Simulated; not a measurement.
# Nudged elastic band, with input and output: CH5BFSi (charge +1)

The run: nudged elastic band of CH5BFSi, charge +1. Method and program: RKS PBE0/def2-SVP.

One setting was made poor on purpose. It belongs to a series of runs on one base structure; here: band between the two ends.

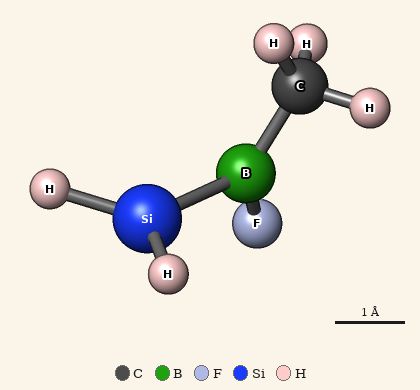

The input geometry (ball-and-stick view, seen at a tilt).

## Input
```yaml
crystal:
  periodic: [false, false, false]
  atoms:
    - { symbol: C, position_ang: [0.246506, 1.083535, -0.799111] }
    - { symbol: B, position_ang: [0.712673, -0.146834, 0.000377] }
    - { symbol: F, position_ang: [1.947555, -0.535291, 0.145843] }
    - { symbol: Si, position_ang: [-0.721058, -1.293332, 0.976133] }
    - { symbol: H, position_ang: [0.5548, 1.978257, -0.220757] }
    - { symbol: H, position_ang: [0.802767, 1.131048, -1.75258] }
    - { symbol: H, position_ang: [-0.829782, 1.173918, -1.005013] }
    - { symbol: H, position_ang: [-1.425725, -2.443623, 0.346479] }
    - { symbol: H, position_ang: [-1.287745, -0.947678, 2.30864] }
total_charge: 1
basis:
  gaussian: { orbitals: def2-SVP }
hamiltonian:
  xc: pbe0
neb:
  order_check: false
  images: 7
  f_tol: 0.2
  max_iterations: 59
  final_atoms:
    - { symbol: C, position_ang: [-0.07551499, 0.92895974, -0.72442873] }
    - { symbol: B, position_ang: [0.55587346, -0.55103562, 0.52649045] }
    - { symbol: F, position_ang: [1.76511373, -0.74150564, 0.1762737] }
    - { symbol: Si, position_ang: [-0.7367747, -1.18272073, 2.01223613] }
    - { symbol: H, position_ang: [0.38212346, 1.21468434, 0.25384626] }
    - { symbol: H, position_ang: [0.60712919, 1.28681083, -1.50871655] }
    - { symbol: H, position_ang: [-1.0666224, 1.40326195, -0.73805778] }
    - { symbol: H, position_ang: [-1.16136386, -2.20546847, 0.952035] }
    - { symbol: H, position_ang: [-0.26997291, -0.1529864, -0.94966748] }
  initial_path:
    images:
      - { positions_ang: [[0.246506, 1.083535, -0.799111], [0.712673, -0.146834, 0.000377], [1.947555, -0.535291, 0.145843], [-0.721058, -1.293332, 0.976133], [0.5548, 1.978257, -0.220757], [0.802767, 1.131048, -1.75258], [-0.829782, 1.173918, -1.005013], [-1.425725, -2.443623, 0.346479], [-1.287745, -0.947678, 2.30864]] }
      - { positions_ang: [[0.2426116, 1.0908115, -0.73369911], [0.64056312, -0.20217642, -0.02446254], [1.83024035, -0.6671522, 0.00277859], [-0.77281202, -1.31635142, 0.98821926], [0.44673668, 1.92912491, -0.08586223], [0.86621227, 1.21915205, -1.59971498], [-0.79434294, 1.19443689, -1.03113723], [-1.27913252, -2.52762777, 0.62893136], [-1.18008554, -0.72021754, 1.85495787]] }
      - { positions_ang: [[0.2387172, 1.09808799, -0.66828722], [0.56845324, -0.25751883, -0.04930209], [1.7129257, -0.79901341, -0.14028581], [-0.82456605, -1.33937084, 1.00030553], [0.33867337, 1.87999281, 0.04903255], [0.92965755, 1.3072561, -1.44684996], [-0.75890388, 1.21495579, -1.05726146], [-1.13254004, -2.61163254, 0.91138372], [-1.07242609, -0.49275708, 1.40127574]] }
      - { positions_ang: [[0.2348228, 1.10536449, -0.60287533], [0.49634337, -0.31286125, -0.07414163], [1.59561106, -0.93087461, -0.28335022], [-0.87632007, -1.36239026, 1.01239179], [0.23061005, 1.83086072, 0.18392732], [0.99310282, 1.39536015, -1.29398494], [-0.72346483, 1.23547468, -1.08338568], [-0.98594756, -2.69563731, 1.19383609], [-0.96476663, -0.26529662, 0.94759361]] }
      - { positions_ang: [[0.2309284, 1.11264099, -0.53746345], [0.42423349, -0.36820366, -0.09898118], [1.47829641, -1.06273581, -0.42641463], [-0.9280741, -1.38540968, 1.02447806], [0.12254673, 1.78172863, 0.3188221], [1.0565481, 1.4834642, -1.14111992], [-0.68802577, 1.25599358, -1.10950991], [-0.83935508, -2.77964208, 1.47628845], [-0.85710718, -0.03783616, 0.49391148]] }
      - { positions_ang: [[0.15431755, 1.06672067, -0.58420477], [0.45714348, -0.41391165, 0.05738673], [1.55000074, -0.98242827, -0.27574254], [-0.88024925, -1.33473744, 1.27141758], [0.18744092, 1.63996755, 0.30257814], [0.94419337, 1.43430086, -1.23301908], [-0.78267493, 1.29281067, -1.01664688], [-0.91985727, -2.63609867, 1.34522509], [-0.71032361, -0.06662372, 0.13301674]] }
      - { positions_ang: [[0.07770671, 1.02080036, -0.63094609], [0.49005348, -0.45961964, 0.21375464], [1.62170507, -0.90212072, -0.12507046], [-0.8324244, -1.2840652, 1.51835709], [0.2523351, 1.49820648, 0.28633418], [0.83183864, 1.38513751, -1.32491824], [-0.87732408, 1.32962776, -0.92378385], [-1.00035947, -2.49255527, 1.21416172], [-0.56354004, -0.09541128, -0.227878]] }
      - { positions_ang: [[0.00109586, 0.97488005, -0.67768741], [0.52296347, -0.50532763, 0.37012254], [1.6934094, -0.82181318, 0.02560162], [-0.78459955, -1.23339297, 1.76529661], [0.31722928, 1.35644541, 0.27009022], [0.71948392, 1.33597417, -1.41681739], [-0.97197324, 1.36644486, -0.83092082], [-1.08086166, -2.34901187, 1.08309836], [-0.41675648, -0.12419884, -0.58877274]] }
      - { positions_ang: [[-0.07551499, 0.92895974, -0.72442873], [0.55587346, -0.55103562, 0.52649045], [1.76511373, -0.74150564, 0.1762737], [-0.7367747, -1.18272073, 2.01223613], [0.38212346, 1.21468434, 0.25384626], [0.60712919, 1.28681083, -1.50871655], [-1.0666224, 1.40326195, -0.73805778], [-1.16136386, -2.20546847, 0.952035], [-0.26997291, -0.1529864, -0.94966748]] }
```

Run as:
```bash
dft run input.yaml --threads 2 --pin off --max-ram 3072MiB --backend cpu --events-out ev --progress --plain --runs-dir out
```

## The program's output
```
Engine: dft, x86_64-unknown-linux-gnu
Functional definition: PBE0
  parameter a = 0.25
  parameter kappa = 0.804
  parameter beta = 0.06672455060314922
  exchange = (1 - a)*pbe_x(kappa = kappa, mu = beta*pi^2/3) + a*exact_x
  correlation = pbe_c(beta = beta)
916 factors; integrals over basis functions are off by at most 3.1e-4 eV
mean field evaluation 1: about -12356.7744 eV, gradient 7.1e1 eV
mean field evaluation 2: about -12308.4902 eV, gradient 1.4e2 eV
mean field evaluation 4: about -12367.1978 eV, gradient 9.8e0 eV
mean field evaluation 8: about -12367.4978 eV, gradient 2.8e-1 eV
mean field evaluation 16: about -12367.4980 eV, gradient 1.8e-5 eV
mean field -12367.49804065 eV, -454.4971700026 hartree, gradient 1.8e-5 eV, S^2 0.000000; 0 other end points of the search recorded, 0 dependent functions left out
the calculation of the forces begins
reference -12367.49806601 eV, -454.4971709344 hartree; 19, 19 occupied and 66, 66 virtual orbitals, 916 factors
916 factors; integrals over basis functions are off by at most 1.1e-3 eV
mean field evaluation 32: about -12365.6480 eV, gradient 8.0e-5 eV
mean field -12365.64799084 eV, -454.4291819260 hartree, gradient 8.0e-5 eV, S^2 0.000000; 0 other end points of the search recorded, 0 dependent functions left out
[... from here on the field's lines of each further geometry are left out, up to the last ...]
NEB iter   1: max|band force component| = 2.887e1 eV/Å  barrier→ = 7.1907 eV  barrier← = 5.3406 eV  Δτ_max = 0.2000 Å  (327 SCF iters)
NEB iter   2: max|band force component| = 9.422e0 eV/Å  barrier→ = 3.7362 eV  barrier← = 1.8862 eV  Δτ_max = 0.1976 Å  (230 SCF iters)
NEB iter   3: max|band force component| = 4.105e0 eV/Å  barrier→ = 2.9367 eV  barrier← = 1.0866 eV  Δτ_max = 0.2000 Å  (231 SCF iters)
NEB iter   4: max|band force component| = 1.772e0 eV/Å  barrier→ = 3.0602 eV  barrier← = 1.2101 eV  Δτ_max = 0.1941 Å  (222 SCF iters)
NEB iter   5: max|band force component| = 1.277e0 eV/Å  barrier→ = 3.4403 eV  barrier← = 1.5903 eV  Δτ_max = 0.2000 Å  (217 SCF iters)
NEB iter   6: max|band force component| = 2.376e0 eV/Å  barrier→ = 3.4585 eV  barrier← = 1.6085 eV  Δτ_max = 0.1021 Å  (214 SCF iters)
NEB iter   7: max|band force component| = 2.121e0 eV/Å  barrier→ = 3.0723 eV  barrier← = 1.2223 eV  Δτ_max = 0.2000 Å  (215 SCF iters)
NEB iter   8: max|band force component| = 2.225e0 eV/Å  barrier→ = 2.2792 eV  barrier← = 0.4292 eV  Δτ_max = 0.1030 Å  (220 SCF iters)
NEB iter   9: max|band force component| = 2.040e0 eV/Å  barrier→ = 2.1864 eV  barrier← = 0.3363 eV  Δτ_max = 0.1038 Å  (208 SCF iters)
NEB iter  10: max|band force component| = 1.507e0 eV/Å  barrier→ = 2.1454 eV  barrier← = 0.2954 eV  Δτ_max = 0.1032 Å  (207 SCF iters)
NEB iter  11: max|band force component| = 8.375e-1 eV/Å  barrier→ = 2.1313 eV  barrier← = 0.2813 eV  Δτ_max = 0.2000 Å  (205 SCF iters)
NEB iter  12: max|band force component| = 9.499e-1 eV/Å  barrier→ = 2.0987 eV  barrier← = 0.2486 eV  Δτ_max = 0.1004 Å  (223 SCF iters)
NEB iter  13: max|band force component| = 1.068e0 eV/Å  barrier→ = 2.0752 eV  barrier← = 0.2251 eV  Δτ_max = 0.0502 Å  (206 SCF iters)
NEB iter  14: max|band force component| = 9.330e-1 eV/Å  barrier→ = 2.0596 eV  barrier← = 0.2096 eV  Δτ_max = 0.0502 Å  (205 SCF iters)
NEB iter  15: max|band force component| = 7.753e-1 eV/Å  barrier→ = 2.0426 eV  barrier← = 0.1926 eV  Δτ_max = 0.1000 Å  (211 SCF iters)
NEB iter  16: max|band force component| = 9.339e-1 eV/Å  barrier→ = 2.0180 eV  barrier← = 0.1680 eV  Δτ_max = 0.1003 Å  (210 SCF iters)
NEB iter  17: max|band force component| = 1.068e0 eV/Å  barrier→ = 1.9985 eV  barrier← = 0.1484 eV  Δτ_max = 0.1007 Å  (205 SCF iters)
NEB iter  18: max|band force component| = 1.583e0 eV/Å  barrier→ = 1.9812 eV  barrier← = 0.1311 eV  Δτ_max = 0.2000 Å  (209 SCF iters)
NEB iter  19: max|band force component| = 1.314e0 eV/Å  barrier→ = 1.9610 eV  barrier← = 0.1109 eV  Δτ_max = 0.1989 Å  (206 SCF iters)
NEB iter  20: max|band force component| = 7.918e-1 eV/Å  barrier→ = 1.9585 eV  barrier← = 0.1085 eV  Δτ_max = 0.2000 Å  (204 SCF iters)
NEB iter  21: max|band force component| = 1.786e0 eV/Å  barrier→ = 1.9572 eV  barrier← = 0.1072 eV  Δτ_max = 0.1009 Å  (203 SCF iters)
NEB iter  22: max|band force component| = 2.714e-1 eV/Å  barrier→ = 1.9569 eV  barrier← = 0.1069 eV  CI = image 7  Δτ_max = 0.1986 Å  (208 SCF iters)
NEB iter  23: max|band force component| = 4.762e-1 eV/Å  barrier→ = 1.9588 eV  barrier← = 0.1088 eV  CI = image 7  Δτ_max = 0.1001 Å  (204 SCF iters)
NEB iter  24: max|band force component| = 3.456e-1 eV/Å  barrier→ = 1.9562 eV  barrier← = 0.1062 eV  CI = image 7  Δτ_max = 0.1009 Å  (207 SCF iters)
NEB iter  25: max|band force component| = 4.137e-1 eV/Å  barrier→ = 1.9573 eV  barrier← = 0.1072 eV  CI = image 7  Δτ_max = 0.0502 Å  (206 SCF iters)
NEB iter  26: max|band force component| = 2.370e-1 eV/Å  barrier→ = 1.9566 eV  barrier← = 0.1066 eV  CI = image 7  Δτ_max = 0.1002 Å  (207 SCF iters)
NEB iter  27: max|band force component| = 2.927e-1 eV/Å  barrier→ = 1.9543 eV  barrier← = 0.1043 eV  CI = image 7  Δτ_max = 0.0502 Å  (205 SCF iters)
NEB iter  28: max|band force component| = 2.553e-1 eV/Å  barrier→ = 1.9530 eV  barrier← = 0.1030 eV  CI = image 7  Δτ_max = 0.0501 Å  (206 SCF iters)
NEB iter  29: max|band force component| = 3.036e-1 eV/Å  barrier→ = 1.9517 eV  barrier← = 0.1016 eV  CI = image 7  Δτ_max = 0.0250 Å  (208 SCF iters)
NEB iter  30: max|band force component| = 2.500e-1 eV/Å  barrier→ = 1.9516 eV  barrier← = 0.1015 eV  CI = image 7  Δτ_max = 0.0251 Å  (211 SCF iters)
the calculation of the forces begins
reference -12365.55286388 eV, -454.4256860749 hartree; 19, 19 occupied and 66, 66 virtual orbitals, 916 factors
916 factors; integrals over basis functions are off by at most 1.1e-3 eV
mean field evaluation 1792: about -12365.4956 eV, gradient 3.2e0 eV
mean field -12365.54815822 eV, -454.4255131448 hartree, gradient 2.6e-5 eV, S^2 0.000000; 1 other end points of the search recorded, 0 dependent functions left out
the calculation of the forces begins
reference -12365.54818340 eV, -454.4255140704 hartree; 19, 19 occupied and 66, 66 virtual orbitals, 916 factors
NEB iter  31: max|band force component| = 1.794e-1 eV/Å  barrier→ = 1.9499 eV  barrier← = 0.0998 eV  CI = image 7  Δτ_max = 0.0000 Å  (409 SCF iters)
```

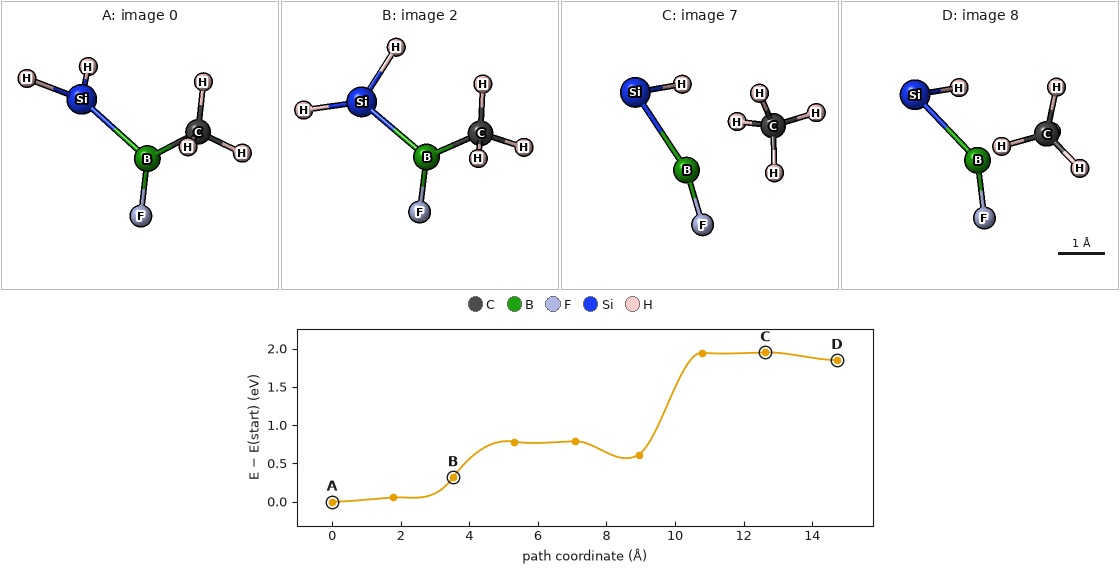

Images of the last band (counted from 0; ball-and-stick, seen at a tilt) above the energy along the path; the line is a cubic interpolation that uses the forces. The highest image is number 7, 1.950 eV above the start and 0.100 eV above the end (the climbing image); the end lies 1.850 eV above the start. The path is 14.73 Å long. The band converged in 31 iterations.

```
Total energy: -12365.54818340 eV, -454.4255140704 hartree
Atom 0 at    -0.119811     1.186627    -0.617426 Å, force    -0.011405    -0.011910     0.027148 eV/Å
Atom 1 at     0.774492    -1.132844     0.419384 Å, force     0.060015    -0.063555     0.042456 eV/Å
Atom 2 at     1.780378    -1.215006    -0.315261 Å, force    -0.038519     0.017116    -0.010517 eV/Å
Atom 3 at    -0.536029    -1.365612     1.991110 Å, force     0.004916     0.037063    -0.037107 eV/Å
Atom 4 at    -0.420049     1.987940     0.069586 Å, force    -0.001282     0.002580    -0.015150 eV/Å
Atom 5 at     0.920906     1.300616    -0.943779 Å, force    -0.008150     0.004630     0.001553 eV/Å
Atom 6 at    -0.806883     1.085165    -1.467372 Å, force     0.008641     0.010728    -0.001425 eV/Å
Atom 7 at    -1.355210    -2.061407     0.897959 Å, force    -0.003687    -0.003220    -0.004225 eV/Å
Atom 8 at    -0.237803     0.214522    -0.034190 Å, force    -0.010528     0.006568    -0.002731 eV/Å
Dipole moment:    -0.201205    -0.074737     0.145418 e Å
this run last wrote the band of iteration 31 to [file]
```

## The last band as extended XYZ (Å, eV, eV/Å)
```
9
Properties=species:S:1:pos:R:3:forces:R:3 image=0 energy=-12367.49804
C     0.2465    1.0835   -0.7991    0.0093   0.0020   0.0055
B     0.7127   -0.1468    0.0004   -0.0118   0.0073  -0.0053
F     1.9476   -0.5353    0.1458    0.0044  -0.0059   0.0053
Si   -0.7211   -1.2933    0.9761   -0.0050  -0.0051   0.0055
H     0.5548    1.9783   -0.2208    0.0003  -0.0041  -0.0067
H     0.8028    1.1310   -1.7526    0.0021   0.0007  -0.0003
H    -0.8298    1.1739   -1.0050   -0.0085   0.0060  -0.0030
H    -1.4257   -2.4436    0.3465    0.0055   0.0023   0.0007
H    -1.2877   -0.9477    2.3086    0.0037  -0.0032  -0.0017
9
Properties=species:S:1:pos:R:3:forces:R:3 image=1 energy=-12367.44268
C     0.3272    1.1830   -0.7243    0.0198  -0.0322   0.0054
B     0.6060   -0.2520   -0.2586   -0.0574   0.0106  -0.0461
F     1.6195   -1.0079   -0.5693    0.0275   0.0050   0.0274
Si   -0.7370   -1.2656    1.0218    0.0401   0.0070   0.0300
H     0.1854    1.8604    0.1369    0.0044   0.0069   0.0053
H     1.1415    1.5648   -1.3585   -0.0096   0.0120  -0.0058
H    -0.6188    1.2355   -1.2966    0.0037  -0.0058  -0.0007
H    -0.8805   -2.7454    1.0725   -0.0212  -0.0051  -0.0246
H    -1.6433   -0.5729    1.9761   -0.0074   0.0015   0.0092
9
Properties=species:S:1:pos:R:3:forces:R:3 image=2 energy=-12367.17891
C     0.3542    1.2153   -0.5969    0.0840  -0.0770   0.0113
B     0.4437   -0.2972   -0.3556    0.2897  -0.0856  -0.0952
F     0.8880   -1.2002   -1.1873    0.1919   0.0830  -0.3283
Si   -0.5080   -1.2925    1.1800   -0.4410   0.1824  -0.3224
H    -0.1787    1.8266    0.1431    0.0366  -0.0906   0.0802
H     1.4017    1.5685   -0.6644    0.0153   0.1105  -0.0415
H    -0.0902    1.4041   -1.5914    0.0675  -0.0378  -0.0269
H    -0.5400   -2.6642    1.7315    0.2559  -0.0818   0.2235
H    -1.7707   -0.5606    1.3410   -0.5000  -0.0030   0.4993
9
Properties=species:S:1:pos:R:3:forces:R:3 image=3 energy=-12366.71329
C     0.2202    1.2789   -0.5907    0.0009  -0.0486   0.0793
B    -0.0795   -0.1658   -0.2205    0.0533   0.1264  -0.0696
F     0.4029   -1.2872   -0.7603    0.0443  -0.0578  -0.0212
Si    0.2676   -1.6840    1.5706   -0.1490  -0.0081  -0.0226
H    -0.1578    2.0008    0.1450   -0.0340   0.0298  -0.0416
H     1.3233    1.3667   -0.6526   -0.0307   0.0359  -0.0433
H    -0.1609    1.5443   -1.5927   -0.0187  -0.0671  -0.0099
H    -0.9544   -2.5557    1.3489   -0.0183  -0.0228  -0.0691
H    -0.8614   -0.4980    0.7523    0.1522   0.0124   0.1980
9
Properties=species:S:1:pos:R:3:forces:R:3 image=4 energy=-12366.70857
C     0.2806    1.2680   -0.6203   -0.0361  -0.0114  -0.0170
B     0.3988   -0.1636   -0.1054   -0.0254  -0.0139  -0.0681
F     1.0768   -1.1760   -0.5225    0.0389   0.0217   0.0729
Si   -1.0511   -1.7158    1.9636    0.0636   0.0563  -0.0030
H    -0.1377    1.9887    0.0930   -0.0092   0.0028   0.0261
H     1.2552    1.6234   -0.9944    0.0182  -0.0336   0.0010
H    -0.3942    1.2252   -1.4992   -0.0038   0.0202   0.0070
H    -1.0796   -2.5888    0.7172   -0.0423  -0.0021  -0.0428
H    -0.3489   -0.4610    0.9679   -0.0038  -0.0400   0.0240
9
Properties=species:S:1:pos:R:3:forces:R:3 image=5 energy=-12366.88413
C     0.1857    1.1926   -0.7185    0.0539  -0.0500  -0.0941
B     0.1564   -0.1828   -0.0870   -0.0063   0.2475  -0.1454
F     0.6384   -1.3620   -0.4773   -0.1051   0.0227   0.1472
Si   -0.0113   -1.9159    1.6730   -0.0399  -0.0201  -0.0889
H    -0.6435    1.8389   -0.3917    0.0249  -0.0400  -0.0405
H     1.1178    1.6538   -0.3256   -0.0025   0.0466  -0.0508
H     0.2614    1.1600   -1.8142    0.0262   0.0356  -0.0637
H    -1.3861   -2.1487    1.0537    0.0468  -0.0444  -0.0373
H    -0.3186   -0.2359    1.0876    0.0019  -0.1980   0.3734
9
Properties=species:S:1:pos:R:3:forces:R:3 image=6 energy=-12365.55284
C     0.0281    1.2450   -0.5006    0.0015  -0.0124   0.0370
B     0.4560   -1.1007    0.0879   -0.0293  -0.0647  -0.0354
F     1.0980   -1.3287   -0.9666    0.0165   0.0322   0.0382
Si   -0.1234   -1.6395    1.9999    0.0137   0.0172   0.0226
H    -0.7619    1.9806   -0.2909    0.0146   0.0060   0.0046
H     0.9768    1.5374   -0.0334    0.0160  -0.0050   0.0067
H     0.1326    1.0477   -1.5731   -0.0195   0.0105  -0.0161
H    -1.4062   -2.0569    1.2696    0.0213   0.0206  -0.0127
H    -0.4000    0.3151    0.0073   -0.0348  -0.0044  -0.0449
9
Properties=species:S:1:pos:R:3:forces:R:3 image=7 energy=-12365.54816
C    -0.1198    1.1866   -0.6174   -0.0114  -0.0119   0.0271
B     0.7745   -1.1328    0.4194    0.0600  -0.0636   0.0425
F     1.7804   -1.2150   -0.3153   -0.0385   0.0171  -0.0105
Si   -0.5360   -1.3656    1.9911    0.0049   0.0371  -0.0371
H    -0.4200    1.9879    0.0696   -0.0013   0.0026  -0.0152
H     0.9209    1.3006   -0.9438   -0.0081   0.0046   0.0016
H    -0.8069    1.0852   -1.4674    0.0086   0.0107  -0.0014
H    -1.3552   -2.0614    0.8980   -0.0037  -0.0032  -0.0042
H    -0.2378    0.2145   -0.0342   -0.0105   0.0066  -0.0027
9
Properties=species:S:1:pos:R:3:forces:R:3 image=8 energy=-12365.64799
C    -0.0755    0.9290   -0.7244    0.0063   0.0124   0.0059
B     0.5559   -0.5510    0.5265    0.0037  -0.0002  -0.0019
F     1.7651   -0.7415    0.1763   -0.0010   0.0008  -0.0018
Si   -0.7368   -1.1827    2.0122   -0.0043  -0.0035  -0.0008
H     0.3821    1.2147    0.2538   -0.0025  -0.0012   0.0009
H     0.6071    1.2868   -1.5087    0.0013   0.0001  -0.0044
H    -1.0666    1.4033   -0.7381   -0.0016  -0.0027  -0.0009
H    -1.1614   -2.2055    0.9520    0.0005   0.0017   0.0042
H    -0.2700   -0.1530   -0.9497   -0.0024  -0.0072  -0.0012
```

## Key numbers

| quantity | value |
| --- | --- |
| outcome | converged |
| barrier, forward | 1.950 eV |
| barrier, backward | 0.100 eV |
| hardware | 2 threads of Intel Xeon @ 2.50GHz (Skylake/Cascade Lake), 16 GiB of memory available, shared host |
| wall time | 9.7 min (CPU time 18 min) |
| peak memory | 0.2 GiB |

## Remarks

A deliberately poor setting: loose force. The order of the saddle point was not checked.
